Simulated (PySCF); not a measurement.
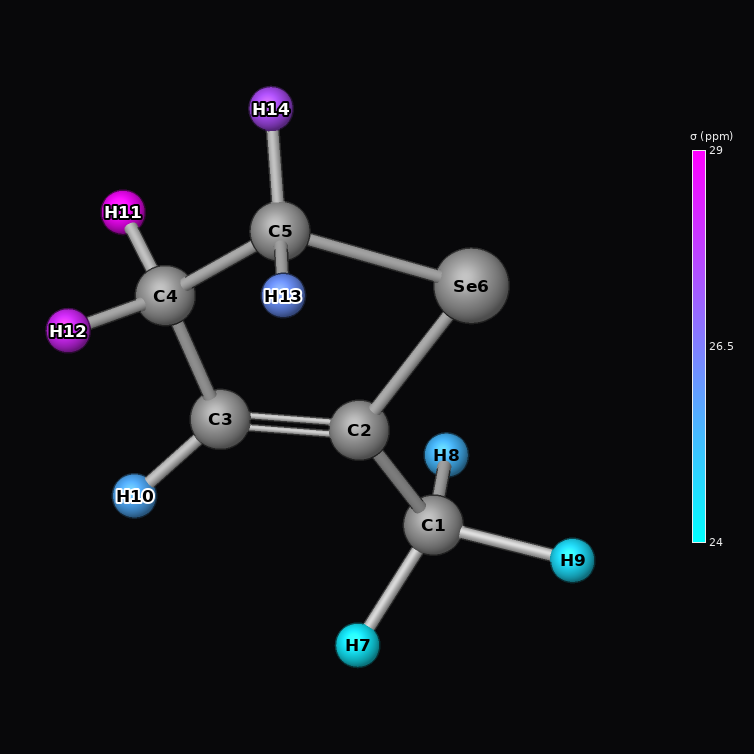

Atoms are coloured by their isotropic NMR shieldings (H only, the others grey). Geometry: a distorted geometry made from a computed GFN2-xTB structure, not a minimum. Method: GIAO PBE0/pcSseg-1 NMR shielding, non-relativistic, gas phase (PySCF 2.14.0).

Q: Which H atom is the most shielded (lowest chemical shift)?

A: H11 (28.87 ppm).

Q: Which H atom is the least shielded (highest chemical shift)?

A: H7 (24.39 ppm).

Q: How wide is the range of H shifts?

A: 4.48 ppm.

Give the isotropic NMR shieldings of the H atoms atom by atom.

```tsv
atom	σ (ppm)
H7	24.39
H8	25.37
H9	24.59
H10	25.60
H11	28.87
H12	28.21
H13	26.12
H14	27.46
```

Time and hardware: the PBE0/pcSseg-1 NMR shielding run behind this (14 atoms in its input) took 25 s of wall time on one thread (processor not recorded).
